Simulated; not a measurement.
# The band structure of GeS

A single layer of GeS with a rectangular cell, 2.4 Å from its lowest to its highest nuclei; a = 3.968 Å and b = 3.706 Å in the plane. These bands were taken from an LDA calculation by the program (a plane-wave cutoff of 420 eV and 10 × 12 × 1 k-points). Dots are the computed points. Zero is the top of the valence band.

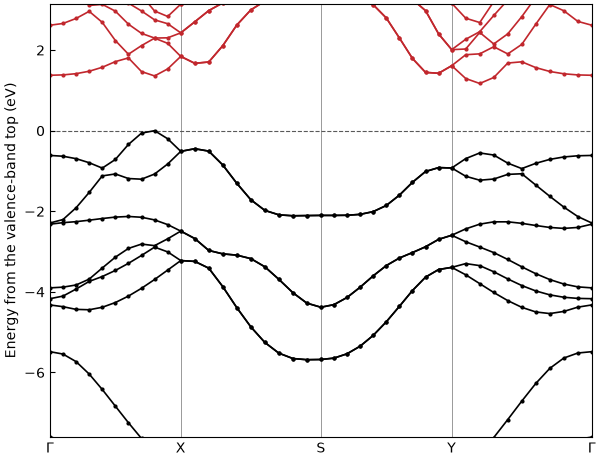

On the lines shown, the highest filled state is between X and Γ (about 20 % of the way from X), the lowest empty one between Y and Γ (about 20 % of the way from Y). The gap between them is 1.17 eV and indirect; the smallest vertical gap is 1.36 eV, between X and Γ (about 20 % of the way from X). LDA as a rule gives too small a gap, so the measured one is probably larger. Spin–orbit coupling isn't included.

| point | highest filled (eV) | lowest empty (eV) | difference (eV) |
| --- | --- | --- | --- |
| Γ | −0.61 | 1.38 | 1.99 |
| X | −0.51 | 1.84 | 2.36 |
| S | −2.10 | 3.42 | 5.52 |
| Y | −0.93 | 1.61 | 2.54 |

Some of these levels lie outside the frame of the plot.

The run (SCF and bands, LDA, GeS, 4 atoms, k-mesh 10×12×1, cutoff 420 eV) took 33 s on 1 × NVIDIA H100 80GB HBM3 (shared by up to 6 runs) with 3 threads of AMD EPYC 7R13 (Zen 3), shared host.
